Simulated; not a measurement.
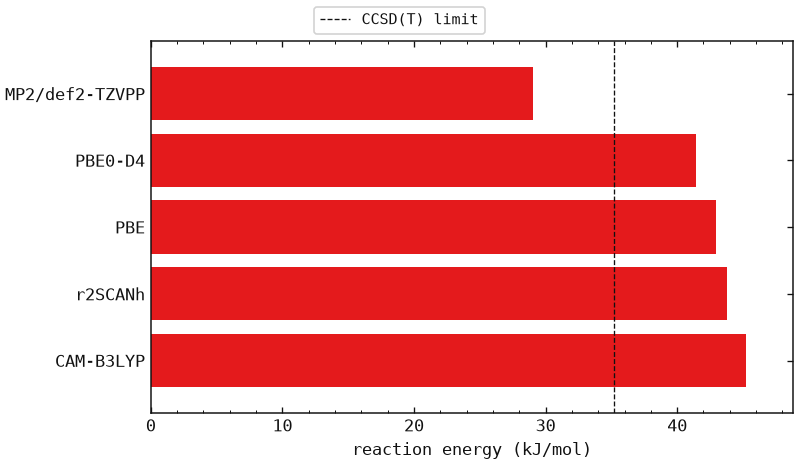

Electronic reaction energy of C₂H₉BOSi (CCBO[SiH3]) + SiAsH₅ ([SiH3][AsH2]) → C₂H₉AsSi (CC[AsH][SiH3]) + BSiH₅O (BO[SiH3]) (SMILES in brackets) at several levels (functionals in def2-TZVPP unless a basis is named), isolated molecules at PBE0-D4 triple-zeta geometries, minima by their frequencies, no zero-point or thermal terms. The line is frozen-core CCSD(T) at the basis limit (MP2 extrapolated from triple and quadruple zeta, plus CCSD(T) less MP2 in a smaller set). No dispersion term is added to PBE, r2SCANh and CAM-B3LYP. The distance of MP2/def2-TZVPP to the limit includes basis error.

What range do the values span, the line included?

Answer. From 29.1 kJ/mol (MP2/def2-TZVPP) to 45.2 kJ/mol (CAM-B3LYP).

Give the values.

Answer.
```
         level  kJ/mol  less CCSD(T) limit
MP2/def2-TZVPP    29.1                −6.1
       PBE0-D4    41.4                 6.2
           PBE    42.9                 7.7
       r2SCANh    43.8                 8.6
     CAM-B3LYP    45.2                10.0
 CCSD(T) limit    35.2                 0.0
```

Note: no scalar relativity up to krypton; outer-core shells are correlated without core-valence functions, which makes the correlated values less sure; one conformer of each flexible molecule.
